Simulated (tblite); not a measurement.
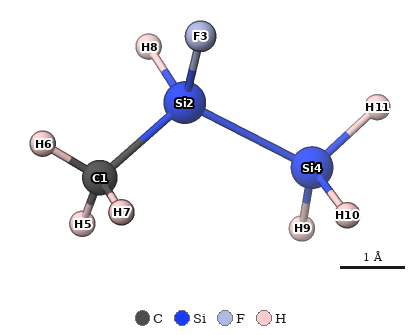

*The structure as given in the input (ball-and-stick view, seen at a tilt; atoms are numbered from 1 in the order of the input).*

# Frequency calculation of CH7FSi2

CH7FSi2, computed with GFN2-xTB harmonic vibrations, gas phase (tblite 0.8.0).

It belongs to a series of runs on one base structure; here: terminal Ge group replaced by H.

### Input file
```
{"job": {"kind": "ir", "xc": "GFN2-xTB", "basis": "xTB"}, "charge": 0, "multiplicity": 1}
C     -1.624643    -0.622788    -0.217491
Si    -0.335063     0.734091     0.095934
F     -0.641238     1.267599     1.600232
Si     1.847481    -0.009570     0.031463
H     -1.535841    -1.029699    -1.220254
H     -2.636709    -0.243095    -0.104639
H     -1.506981    -1.445952     0.483083
H     -0.670210     1.919372    -0.696625
H      2.185983    -0.504710    -1.307255
H      2.113372    -1.112358     0.961849
H      2.809273     1.049780     0.347740
```

The first line tells a small driver script what to run in tblite; the rest is the geometry in Å.

Run on 1 CPU thread, shared host.

Launch command:
```bash
OMP_NUM_THREADS=1 python <driver script> task.json out
```

### What the program printed
```
mode    cm-1     km/mol
  1     -16.0      0.11
  2     102.8      0.10
  3     124.2      1.76
  4     168.5     13.94
  5     210.1     18.51
  6     436.0     31.19
  7     447.6     41.82
  8     465.5      7.21
  9     616.3    227.48
 10     662.0    139.13
 11     734.9     62.66
 12     778.0     45.79
 13     784.4    608.89
 14     804.6    151.10
 15     811.9    103.36
 16     828.8    213.94
 17     836.0     35.38
 18    1376.5     11.68
 19    1485.1      0.54
 20    1485.9      1.42
 21    2220.8     30.17
 22    2230.0    310.22
 23    2237.5    550.94
 24    2243.3    342.45
 25    3027.0     29.78
 26    3033.1     18.09
 27    3045.6     19.14
```

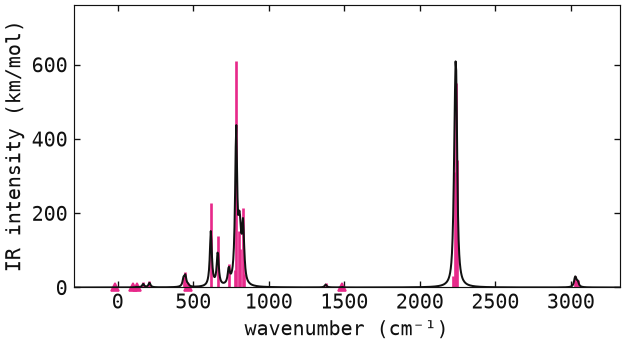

*Harmonic infrared spectrum, unscaled: sticks (degenerate modes added up, dark ones marked on the axis) with a Lorentzian envelope of 16 cm⁻¹ full width, scaled to the tallest stick; imaginary modes are drawn at negative wavenumbers.*

27 modes from 16i to 3046 cm⁻¹, 1 imaginary beyond 8i (16i cm⁻¹): not a clean minimum; so soft a mode can be a shallow saddle, an incomplete relaxation or noise of the force constants. The strongest line is at 784 cm⁻¹ (609 km/mol).

### Key numbers

```csv
quantity,value
outcome,converged
total energy,−379.5503 eV
zero-point energy,44.5970 kcal/mol
peak memory,0.18 GiB
```

Run time: the GFN2-xTB harmonic vibrations run behind this (11 atoms in its input) took 0.4 s on one thread of Arm Neoverse N1. The machine was shared, so the time is rough.
